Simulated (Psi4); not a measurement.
**PBE0/cc-pV(Q+d)Z (density fitting, sweep point 6) run of Si2H6 (disilane)**

Aim: the vertical ionisation energy of Si2H6 (disilane) at PBE0/cc-pV(Q+d)Z (density fitting, sweep point 6), from 2 runs. 

The calculation is run with Psi4 1.11.

### 1 The structure to begin with

Si2H6: 8 atoms, total charge 0, spin state singlet. SMILES: `[SiH3][SiH3]`. The coordinates come from a PBE0-D4/def2-TZVP relaxation.

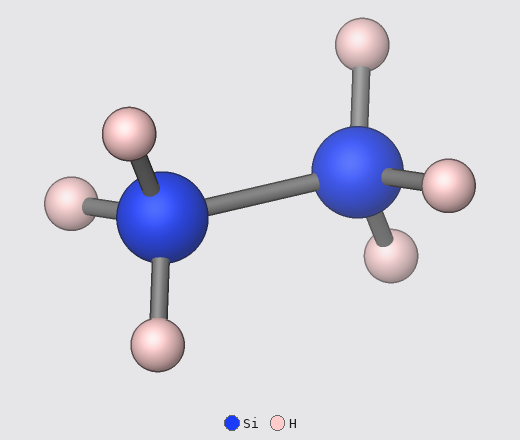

Viewed from a chosen angle; silicon blue, hydrogen pink.

### 2 A single-point energy at PBE0/cc-pV(Q+d)Z (density fitting, sweep point 6)

Input file job.in:

```
memory 1600 mb

molecule system {
  Si    -0.340500     0.490200    -1.004900
  Si     0.363500    -0.504400     0.991000
  H      0.833900     0.948200    -1.794900
  H     -1.112900    -0.483900    -1.821900
  H     -1.208000     1.664100    -0.717900
  H      1.139000     0.468600     1.806300
  H      1.228100    -1.680500     0.704000
  H     -0.811000    -0.959200     1.782600
  units angstrom
  symmetry c1
}

set globals {
  basis                cc-pV(Q+d)Z
  puream               true
  scf_type             df
  dft_radial_points    99
  dft_spherical_points 590
}

energy_value, wavefunction = energy("pbe0", return_wfn=True)
```

Run with:

```bash
$ psi4 job.in job.out -n 1
```

job.out:

```text
[...]
  Running in c1 symmetry.
[...]
  Nuclear repulsion =   90.773081159957201
[...]
  Multiplicity = 1
[...]
  Nalpha       = 17
  Nbeta        = 17
[...]
    Number of basis functions: 308
[...]
   @DF-RKS iter   1:  -582.29158007818546   -4.28687e-01   1.07469e-03 DIIS/ADIIS
[...]
   @DF-RKS iter   6:  -582.35535238172429   -1.12957e-07   8.40070e-08 DIIS
[...]
    Orbital Energies [Eh]
    ---------------------
    Doubly Occupied:
       1A    -66.265734     2A    -66.265730     3A     -5.332093
       4A     -5.331996     5A     -3.666622     6A     -3.666254
       7A     -3.666254     8A     -3.666197     9A     -3.666197
      10A     -3.666000    11A     -0.585303    12A     -0.520965
      13A     -0.376474    14A     -0.376467    15A     -0.351506
      16A     -0.351499    17A     -0.308058
[...]
  @DF-RKS Final Energy:  -582.35535238172429
   => Energetics <=
    Nuclear Repulsion Energy =             90.7730811599572007
    One-Electron Energy =                -986.7060035436850285
    Two-Electron Energy =                 346.6419960963148128
    DFT Exchange-Correlation Energy =     -33.0644260943113721
    Empirical Dispersion Energy =           0.0000000000000000
    VV10 Nonlocal Energy =                  0.0000000000000000
    Total Energy =                       -582.3553523817242876
[...]
 Multipole Moments:
 ------------------------------------------------------------------------------------
     Multipole            Electronic (a.u.)      Nuclear  (a.u.)        Total (a.u.)
 ------------------------------------------------------------------------------------
 L = 1.  Multiply by 2.5417464519 to convert [e a0] to [Debye]
 Dipole X            :         -0.0001239            0.0000845           -0.0000393
 Dipole Y            :          0.0001277           -0.0000845            0.0000432
 Dipole Z            :          0.0001312           -0.0000845            0.0000466
 Magnitude           :                                                    0.0000747
[...]
```

It took 52 s on 1 thread of Intel Xeon Platinum 8488C (Sapphire Rapids), shared host; peak memory 1.4 GiB.

### 3 The doublet cation at the same level

Input file calc.dat:

```
memory 1.6 GB

molecule mol {
  1 2
  Si    -0.340500     0.490200    -1.004900
  Si     0.363500    -0.504400     0.991000
  H      0.833900     0.948200    -1.794900
  H     -1.112900    -0.483900    -1.821900
  H     -1.208000     1.664100    -0.717900
  H      1.139000     0.468600     1.806300
  H      1.228100    -1.680500     0.704000
  H     -0.811000    -0.959200     1.782600
  units angstrom
  symmetry c1
}

set {
  basis cc-pV(Q+d)Z
  reference uks
  puream true
  scf_type df
  dft_radial_points 99
  dft_spherical_points 590
  maxiter 150
}

e = energy('pbe0')
```

Run with:

```bash
$ psi4 -n 1 calc.dat calc.out
```

calc.out:

```text
[...]
  Running in c1 symmetry.
[...]
  Nuclear repulsion =   90.773081159957201
[...]
  Multiplicity = 2
[...]
  Nalpha       = 17
  Nbeta        = 16
[...]
    Number of basis functions: 308
[...]
   @DF-UKS iter   1:  -581.95005741343846   -8.71647e-02   7.49320e-04 ADIIS/DIIS
[...]
   @DF-UKS iter   7:  -581.97023812438067   -4.63559e-08   1.15801e-07 DIIS
[...]
   @S^2 Observed:                7.537130184E-01
[...]
    Orbital Energies [Eh]
    ---------------------
    Alpha Occupied:
       1A    -66.527254     2A    -66.527250     3A     -5.592973
       4A     -5.592862     5A     -3.933933     6A     -3.933242
       7A     -3.924321     8A     -3.924321     9A     -3.924263
      10A     -3.924263    11A     -0.846988    12A     -0.754884
      13A     -0.604712    14A     -0.604706    15A     -0.584453
      16A     -0.575605    17A     -0.575599
    Alpha Virtual:
      18A     -0.222700    19A     -0.222696    20A     -0.195421
      21A     -0.170100    22A     -0.151367    23A     -0.151362
      24A     -0.117864    25A     -0.075362    26A     -0.073469
[...]
  @DF-UKS Final Energy:  -581.97023812438067
   => Energetics <=
    Nuclear Repulsion Energy =             90.7730811599572007
    One-Electron Energy =                -978.2138278555355555
    Two-Electron Energy =                 338.3110185545166928
    DFT Exchange-Correlation Energy =     -32.8405099833190377
    Empirical Dispersion Energy =           0.0000000000000000
    VV10 Nonlocal Energy =                  0.0000000000000000
    Total Energy =                       -581.9702381243806713
[...]
 Multipole Moments:
 ------------------------------------------------------------------------------------
     Multipole            Electronic (a.u.)      Nuclear  (a.u.)        Total (a.u.)
 ------------------------------------------------------------------------------------
 L = 1.  Multiply by 2.5417464519 to convert [e a0] to [Debye]
 Dipole X            :         -0.0001013            0.0000845           -0.0000167
 Dipole Y            :          0.0001125           -0.0000845            0.0000279
 Dipole Z            :          0.0000917           -0.0000845            0.0000071
 Magnitude           :                                                    0.0000333
[...]
```

It took 74 s on 1 thread of Intel Xeon Platinum 8488C (Sapphire Rapids), shared host; peak memory 1.4 GiB.

### 4 What came out

At PBE0/cc-pV(Q+d)Z (density fitting, sweep point 6):

| quantity | value |
| --- | --- |
| singlet Si2H6: total energy | -582.35535 Eh |
| singlet Si2H6: dipole moment | 0.00 D |
| singlet Si2H6: HOMO energy | -8.38 eV |
| singlet Si2H6: LUMO energy | 0.25 eV |
| singlet Si2H6: HOMO–LUMO gap | 8.63 eV |
| doublet cation: total energy | -581.97024 Eh |
| doublet cation: HOMO energy (highest over α and β) | -15.43 eV |
| doublet cation: LUMO energy (lowest over α and β) | -12.52 eV |
| doublet cation: ⟨S²⟩ | 0.754 |
| vertical ionisation energy (to the doublet cation) | 10.479 eV |

Removing an electron at fixed nuclei costs 10.48 eV (242 kcal/mol). The negative HOMO energy of the first species, 8.38 eV, lies 2.10 eV below that difference.
